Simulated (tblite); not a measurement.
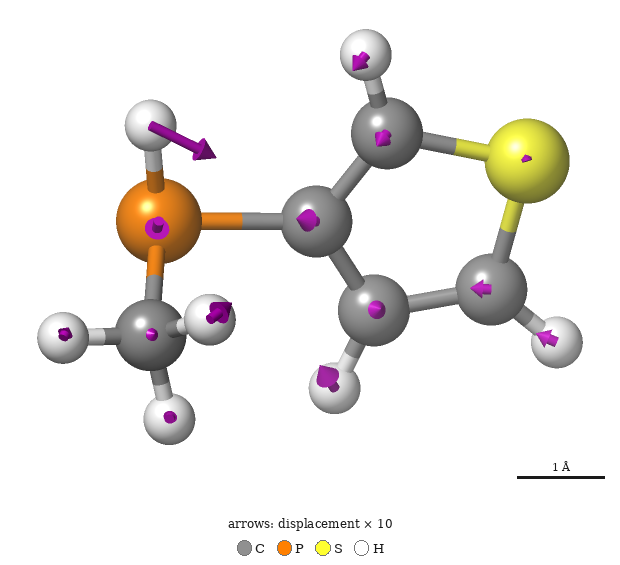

A relaxation of C5H7PS. The starting structure is drawn; purple arrows show the displacements, 10 times their true length. The two geometries are superimposed by the best rigid fit.

The picture is a ball-and-stick view, seen from a free direction.

Level of theory: GFN2-xTB geometry optimisation, gas phase in tblite 0.8.0. 

What happened in the run?

The atom that moves furthest after the best rigid fit is an H atom (0.090 Å). Largest moves by element: H 0.090 Å, P 0.044 Å, C 0.035 Å, S 0.008 Å. Some distances before and after: C–C 1.385 → 1.353 Å, C–P 1.848 → 1.821 Å, C–P 1.838 → 1.856 Å, C–C 1.404 → 1.422 Å. Bond angles that change, for instance: C–P–H 99.5° → 94.6°, C–C–H 126.1° → 123.2°, H–C–H 107.1° → 109.9°. The energy falls by 8.80 kJ/mol in 24 geometry steps.
